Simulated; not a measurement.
# CBF3Ga (charge +1): what the fields show

Input file:

```
crystal:
  periodic: [false, false, false]
  atoms:
    - symbol: C
      position_ang: [-1.047129, 0.786890, -2.040716]
    - symbol: B
      position_ang: [-1.205172, 0.417236, -0.481055]
    - symbol: F
      position_ang: [-1.514029, -0.811273, -0.183714]
    - symbol: F
      position_ang: [-1.151938, 1.394989, 0.375803]
    - symbol: F
      position_ang: [0.148764, 0.705449, -2.494700]
    - symbol: Ga
      position_ang: [-2.557143, 1.504093, -3.889816]
basis:
  gaussian: {orbitals: def2-TZVPD}
total_charge: 1
hamiltonian: {xc: {name: PBE0}}
output: {forces: true, orbitals: {seedname: orbitals}}
```

Run with:

```sh
dft run input.yaml --threads 1 --pin off --max-ram 2610MiB --events-out events.jsonl --progress --plain --runs-dir runs
```

Geometry: r2SCAN-D4/def2-SVP.

Theory: isolated molecule in a Gaussian basis; Kohn-Sham density functional theory, functional PBE0.

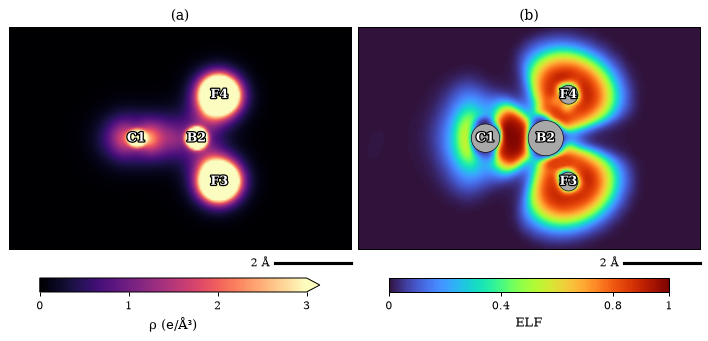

Figure 1. (a) total electron density; (b) ELF on the plane of atoms F3, B2 and F4. Grey discs cover the atomic cores in the ELF map.

**Describe what can be read from this map.**

The plane passes through C, B and F nuclei. B–F (1.30 Å): ρ is about 2.4 e/Å³ halfway; the ELF peaks at about 0.85 between the atoms, as expected for a polar covalent bond. C–B (1.61 Å): ρ is about 1.4 e/Å³ halfway; the ELF peaks at about 1 between the atoms: a shared electron pair. The ELF also peaks beside F3 and F4, away from the bonds: lone-pair regions.

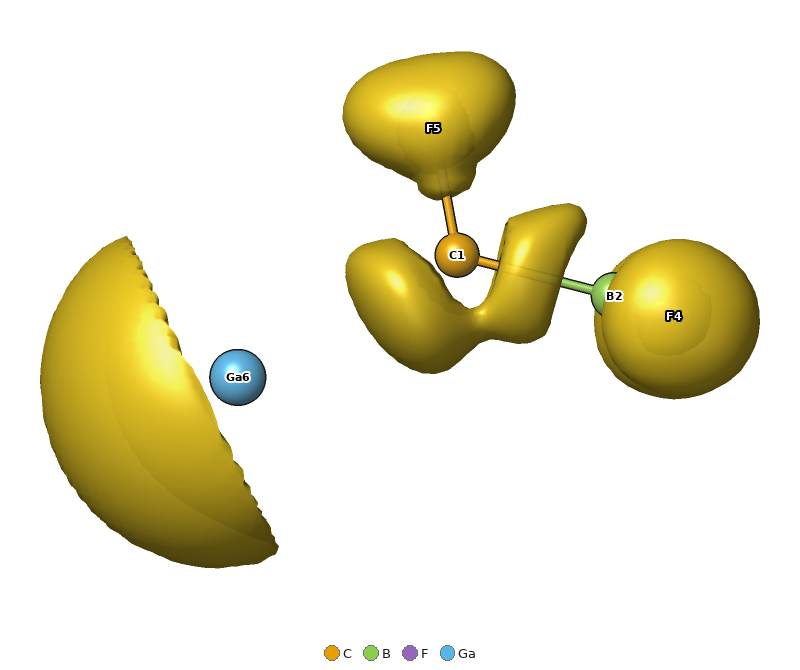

Figure 2. Isosurface of the electron localisation function at 0.75 (yellow), seen across its widest extent. Core shells and regions of very low density are left out.

**What do the ELF domains correspond to?**

The surface consists of one region on C in which the atom's valence shell and bonds are merged, three regions on F in which the atom's valence shell and bonds are merged and one lobe on Ga, pointing away from the bonds (lone pairs).


C–F (1.28 Å): the ELF peaks at about 0.85 between the atoms, as expected for a shared but strongly polarised pair.

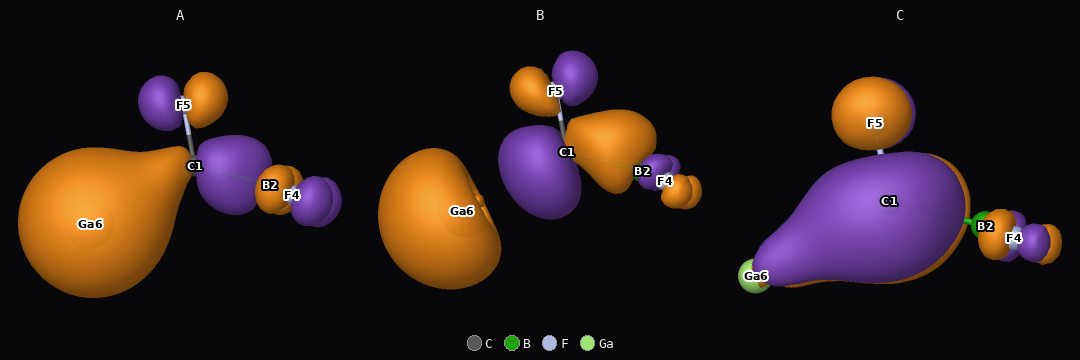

Figure 3. Three frontier orbitals at ±0.1 Å⁻³ᐟ² (orange and purple are the two phases), in no order.

**Which picture is the HOMO−1, the HOMO and the LUMO?**

A is the HOMO−1 (−15.66 eV). Its weight (Hirshfeld) is mainly on Ga6 (about 60 %), C1 (about 15 %) and F5 (about 10 %). B is the HOMO (−12.66 eV). It lies mainly on Ga6 (about 40 %), C1 (about 35 %), F5 (about 10 %) and B2 (about 10 %). C is the LUMO (−9.19 eV). It lies mainly on C1 (about 60 %), F5 (about 15 %) and Ga6 (about 15 %).

**What is the HOMO–LUMO gap?**

3.47 eV between the orbital energies.

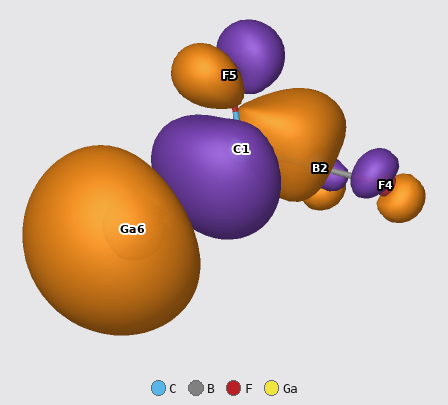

Figure 4. One frontier orbital at ±0.08 Å⁻³ᐟ² (orange and purple are the two phases), seen at a tilt.

**Which orbital is it: HOMO or LUMO?**

The HOMO, at −12.66 eV. It lies mainly on Ga6 (about 40 %), C1 (about 35 %), F5 (about 10 %) and B2 (about 10 %).

Time and hardware: the run behind this (6 atoms in its input) needed 11 s of wall time on one thread of Intel Xeon 6975P-C (Granite Rapids). The host was shared, and the program was a development build.
